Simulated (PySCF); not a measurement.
C2H7B2N (SMILES B[N+](B)C=C) (charge +1, doublet)

| atom | x (Å) | y (Å) | z (Å) |
| --- | --- | --- | --- |
| B | -1.4615 | 0.9395 | 0.6355 |
| N | -0.4248 | 0.1343 | 0.0391 |
| B | -0.8271 | -0.7728 | -1.0005 |
| C | 0.8417 | 0.2298 | 0.5304 |
| C | 1.9155 | -0.3790 | -0.0314 |
| H | -1.4694 | 1.1039 | 1.7915 |
| H | -2.2718 | 1.4314 | -0.0438 |
| H | -0.6878 | -1.9259 | -0.8619 |
| H | -1.3074 | -0.3554 | -1.9807 |
| H | 0.9704 | 0.8641 | 1.4000 |
| H | 2.8938 | -0.2762 | 0.4094 |
| H | 1.8294 | -0.9943 | -0.9136 |

Geometry: GFN2-xTB.

The calculation used UKS B3LYP, pcH-1 on B C H N, non-relativistic, mean-field spin-orbit, GIAO (PySCF).

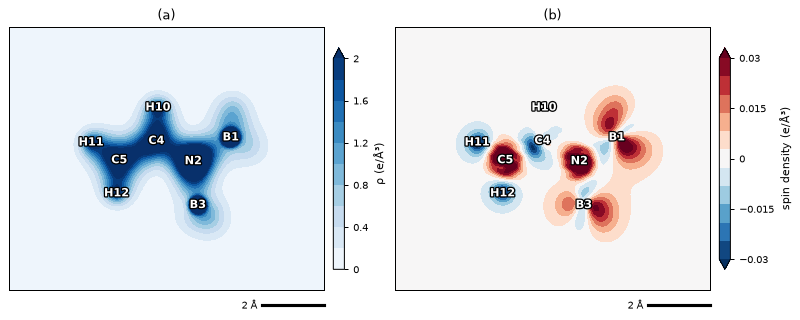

Figure 1. (a) electron density; (b) spin density on the plane of atoms N2, C4 and H10.

Describe what can be read from this map.

The plane passes through B, N, C and H nuclei. C–C (1.36 Å): ρ at the midpoint is about 2.3 e/Å³. C–N (1.36 Å): ρ at the midpoint is about 2.3 e/Å³. B–N (1.44 Å): ρ at the midpoint is about 1.8 e/Å³. C–H (1.08 Å): the density is about 2.2 e/Å³ at the midpoint. The unpaired spin (1 electron) lies mostly on C5 (about 0.4), N2 (about 0.3) and C4 (about 0.1), in electrons by Hirshfeld's partition.

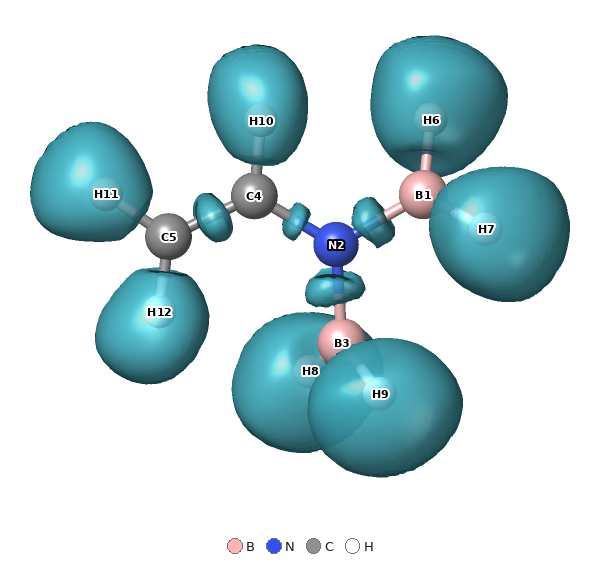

Figure 2. Isosurface of the ELF at 0.85 (cyan), seen across its widest extent. Only the valence region is drawn (cores and ρ < 0.01 e/Å³ removed).

What do the ELF domains correspond to?

At this value the surface marks out two regions between bonded B–N atoms (shared pairs), one region between bonded C–C atoms (shared pairs), one region between bonded C–N atoms (shared pairs) and seven regions around hydrogen nuclei. Profiles from the grid: C–C (1.36 Å): the ELF peaks at about 0.95 between the atoms, as expected for a covalent bond. C–N (1.36 Å): the ELF peaks at about 0.90 between the atoms, as expected for localised, covalent bonding.

Timing: the PySCF run behind this (12 atoms in its input) took 20 s (wall time) on one thread of Arm Neoverse V2, with a peak memory of 0.69 GiB. The host was shared with other jobs, which can slow a run.
